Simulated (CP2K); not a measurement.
# PBE/TZV2P-MOLOPT-PBE-GTH (core potential) run of H2O3 (trioxidane)

What is the vertical ionisation energy of H2O3 (trioxidane) at PBE/TZV2P-MOLOPT-PBE-GTH (core potential)? 

Program for the calculation: CP2K 2026.2.

1 further run of the same task is left out (set aside as unsound or not needed).

### Step 1. Starting point

The species is H2O3 (5 atoms), meant as a singlet with charge 0. As SMILES, `OOO`. The shape is that of a PBE0-D4/def2-TZVP optimisation. This is a higher conformer, about 11 kJ/mol above the lowest found by a separate search.

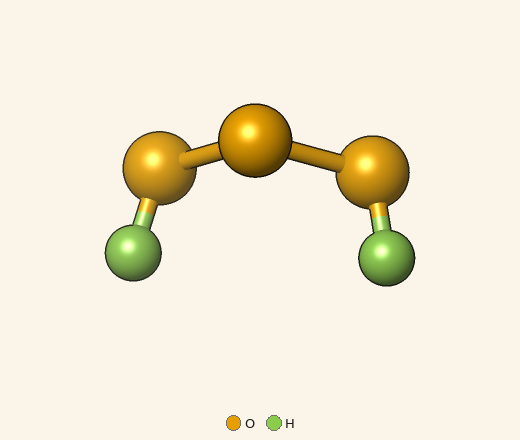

The structure, seen from a chosen angle (oxygen amber, hydrogen green).

### Step 2. A single-point energy at PBE/TZV2P-MOLOPT-PBE-GTH (core potential)

The input, run.inp:

```
&GLOBAL
    PROJECT_NAME run
    RUN_TYPE ENERGY
    PRINT_LEVEL MEDIUM
&END GLOBAL
&FORCE_EVAL
    METHOD Quickstep
    &DFT
        BASIS_SET_FILE_NAME BASIS_MOLOPT_UZH
        POTENTIAL_FILE_NAME POTENTIAL_UZH
        CHARGE 0
        MULTIPLICITY 1
        &QS
            METHOD GPW
            EPS_DEFAULT 1.0E-10
        &END QS
        &MGRID
            CUTOFF 400
            REL_CUTOFF 50
            NGRIDS 4
        &END MGRID
        &POISSON
            PERIODIC NONE
            POISSON_SOLVER MULTIPOLE
        &END POISSON
        &SCF
            SCF_GUESS ATOMIC
            EPS_SCF 1.0E-06
            MAX_SCF 40
            &OT ON
                MINIMIZER DIIS
                PRECONDITIONER FULL_ALL
            &END OT
            &OUTER_SCF
                EPS_SCF 1.0E-06
                MAX_SCF 8
            &END OUTER_SCF
        &END SCF
        &XC
            &XC_FUNCTIONAL PBE
            &END XC_FUNCTIONAL
        &END XC
        &PRINT
            &MOMENTS
                PERIODIC F
                REFERENCE COM
                MAX_MOMENT 1
            &END MOMENTS
            &MO_CUBES
                NLUMO 1
                NHOMO -1
                WRITE_CUBE F
            &END MO_CUBES
            &HIRSHFELD OFF
            &END HIRSHFELD
        &END PRINT
    &END DFT
    &SUBSYS
        &CELL
            ABC [angstrom] 9.5 8.5 8.5
            PERIODIC NONE
        &END CELL
        &COORD
            O      3.817245     3.508915     4.061345
            O      4.651915     4.165305     4.977715
            O      5.958655     4.142035     4.468555
            H      3.475155     4.237085     3.522285
            H      6.024845     4.991085     4.007485
        &END COORD
        &KIND O
            BASIS_SET TZV2P-MOLOPT-PBE-GTH-q6
            POTENTIAL GTH-PBE-q6
        &END KIND
        &KIND H
            BASIS_SET TZV2P-MOLOPT-PBE-GTH-q1
            POTENTIAL GTH-PBE-q1
        &END KIND
    &END SUBSYS
&END FORCE_EVAL
```

Run with:

```bash
$ OMP_NUM_THREADS=1 cp2k.psmp -i run.inp -o run.out
```

What it wrote, cut to the lines that bear on the results:

```text
CP2K| version string:                                       CP2K version 2026.2
[...]
 GLOBAL| Method name                                                        CP2K
[...]
 GLOBAL| Run type                                                         ENERGY
[...]
 DFT| Spin restricted Kohn-Sham (RKS) calculation                            RKS
 DFT| Multiplicity                                                             1
[...]
 DFT| Charge                                                                   0
[...]
 FUNCTIONAL| PBE:
 QS| Method:                                                                 GPW
[...]
 QS| Density cutoff [a.u.]:                                                200.0
[...]
 QS| Relative density cutoff [a.u.]:                                        25.0
[...]
                             - Atoms:                                          5
[...]
                             - Spherical basis functions:                    115
[...]
 Number of electrons:                                                         20
[...]
     1 OT DIIS     0.15E+00    0.6     0.16878100       -46.5405506756 -4.65E+01
[...]
     8 OT DIIS     0.15E+00    0.6     0.00000037       -49.0928811910 -4.53E-11
  *** SCF run converged in     8 steps ***
[...]
  Overlap energy of the core charge distribution:               0.00000004694194
  Self energy of the core charge distribution:               -127.43760873846193
  Core Hamiltonian energy:                                     36.31145290816212
  Hartree energy:                                              53.13999473844703
  Exchange-correlation energy:                                -11.10672014610200
  Total energy:                                               -49.09288119101282
[...]
                     Mulliken Population Analysis
 #  Atom  Element  Kind  Atomic population                           Net charge
       1     O        1          6.118311                             -0.118311
       2     O        1          5.999005                              0.000995
       3     O        1          6.118311                             -0.118311
       4     H        2          0.882156                              0.117844
       5     H        2          0.882217                              0.117783
 # Total charge                             20.000000                  0.000000
[...]
  Dipole moment [Debye]
    X= -0.3773698E+00 Y=  0.2417862E+01 Z= -0.1779301E+01  Total=      3.0256204
[...]
 WARNING : did not converge in ot_eigensolver
 number of iterations          299  exceeded maximum
 current gradient / target gradient   7.8699281975346512E-004  /    1.0000000000000001E-005
[...]
 HOMO - LUMO gap [eV] :    5.563270
 ENERGY| Total FORCE_EVAL ( QS ) energy [hartree]            -49.092881191012822
[...]
```

Wall time 33 s (1 thread of Arm Neoverse V2, shared host); peak memory 0.61 GiB.

### Step 3. The doublet cation at the same level

The input, job.inp:

```
&GLOBAL
    PROJECT_NAME job
    RUN_TYPE ENERGY
    PRINT_LEVEL MEDIUM
&END GLOBAL

&FORCE_EVAL
    METHOD Quickstep
    &DFT
        BASIS_SET_FILE_NAME BASIS_MOLOPT_UZH
        POTENTIAL_FILE_NAME POTENTIAL_UZH
        CHARGE 1
        MULTIPLICITY 2
        UNRESTRICTED_KOHN_SHAM T
        # Quickstep
        &QS
            METHOD GPW
            EPS_DEFAULT 1.0E-10
        &END QS
        &MGRID
            CUTOFF 400
            REL_CUTOFF 50
            NGRIDS 4
        &END MGRID
        # cluster boundary conditions
        &POISSON
            PERIODIC NONE
            POISSON_SOLVER MULTIPOLE
        &END POISSON
        # SCF settings
        &SCF
            SCF_GUESS ATOMIC
            EPS_SCF 1.0E-06
            MAX_SCF 50
            &OT ON
                MINIMIZER DIIS
                PRECONDITIONER FULL_ALL
            &END OT
            &OUTER_SCF
                EPS_SCF 1.0E-06
                MAX_SCF 10
            &END OUTER_SCF
        &END SCF
        &XC
            &XC_FUNCTIONAL PBE
            &END XC_FUNCTIONAL
        &END XC
        &PRINT
            &MOMENTS
                PERIODIC F
                REFERENCE COM
                MAX_MOMENT 1
            &END MOMENTS
            &MO_CUBES
                NLUMO 5
                NHOMO -1
                WRITE_CUBE F
            &END MO_CUBES
            &HIRSHFELD OFF
            &END HIRSHFELD
        &END PRINT
    &END DFT
    &SUBSYS
        # box in angstrom
        &CELL
            ABC [angstrom] 9.5 8.5 8.5
            PERIODIC NONE
        &END CELL
        &COORD
            SCALED T
            O    0.40181526   0.41281353   0.47780529
            O    0.48967526   0.49003588   0.58561353
            O    0.62722684   0.48729824   0.52571235
            H    0.36580579   0.49848059   0.41438647
            H    0.63419421   0.58718647   0.47146882
        &END COORD
        &KIND O
            BASIS_SET TZV2P-MOLOPT-PBE-GTH-q6
            POTENTIAL GTH-PBE-q6
        &END KIND
        &KIND H
            BASIS_SET TZV2P-MOLOPT-PBE-GTH-q1
            POTENTIAL GTH-PBE-q1
        &END KIND
    &END SUBSYS
&END FORCE_EVAL
```

Run with:

```bash
$ OMP_NUM_THREADS=1 cp2k.psmp job.inp > job.out
```

What it wrote, cut to the lines that bear on the results:

```text
CP2K| version string:                                       CP2K version 2026.2
[...]
 GLOBAL| Method name                                                        CP2K
[...]
 GLOBAL| Run type                                                         ENERGY
[...]
 DFT| Spin unrestricted (spin-polarized) Kohn-Sham calculation               UKS
 DFT| Multiplicity                                                             2
[...]
 DFT| Charge                                                                   1
[...]
 FUNCTIONAL| PBE:
 QS| Method:                                                                 GPW
[...]
 QS| Density cutoff [a.u.]:                                                200.0
[...]
 QS| Relative density cutoff [a.u.]:                                        25.0
[...]
                             - Atoms:                                          5
[...]
                             - Spherical basis functions:                    115
[...]
 Number of electrons:                                                         10
[...]
     1 OT DIIS     0.15E+00    1.0     0.09159202       -45.8828397072 -4.59E+01
[...]
    19 OT DIIS     0.15E+00    1.1     0.00000072       -48.6813977663 -2.25E-09
  *** SCF run converged in    19 steps ***
[...]
  Overlap energy of the core charge distribution:               0.00000004694199
  Self energy of the core charge distribution:               -127.43760873846193
  Core Hamiltonian energy:                                     35.66758704035479
  Hartree energy:                                              53.78652596931512
  Exchange-correlation energy:                                -10.69790208447299
  Total energy:                                               -48.68139776632302
[...]
  Dipole moment [Debye]
    X= -0.4663817E+00 Y=  0.2865902E+01 Z= -0.1994137E+01  Total=      3.5224260
[...]
 WARNING : did not converge in ot_eigensolver
 number of iterations          299  exceeded maximum
 current gradient / target gradient   4.6482459673200671E-004  /    1.0000000000000001E-005
[...]
 WARNING : did not converge in ot_eigensolver
 number of iterations          299  exceeded maximum
 current gradient / target gradient   3.9263701797292760E-004  /    1.0000000000000001E-005
[...]
 HOMO - LUMO gap [eV] :    0.448793
 ENERGY| Total FORCE_EVAL ( QS ) energy [hartree]            -48.681397766323016
[...]
```

Wall time 79 s (1 thread of Arm Neoverse V2, shared host); peak memory 0.77 GiB.

### Step 4. Outcome

At PBE/TZV2P-MOLOPT-PBE-GTH (core potential):

| quantity | value |
| --- | --- |
| singlet H2O3: total energy | -49.09288 Eh |
| singlet H2O3: dipole moment | 3.03 D |
| singlet H2O3: HOMO energy | -6.75 eV |
| singlet H2O3: LUMO energy | -1.19 eV |
| singlet H2O3: HOMO–LUMO gap | 5.56 eV |
| doublet cation: total energy | -48.68140 Eh |
| doublet cation: HOMO energy (highest over α and β) | -16.03 eV |
| doublet cation: LUMO energy (lowest over α and β) | -15.58 eV |
| doublet cation: ⟨S²⟩ | 0.753 |
| vertical ionisation energy (to the doublet cation) | 11.197 eV |

**Reading.** Removing an electron at fixed nuclei costs 11.20 eV (258 kcal/mol). The negative HOMO energy of the first species, 6.75 eV, lies 4.45 eV below that difference.
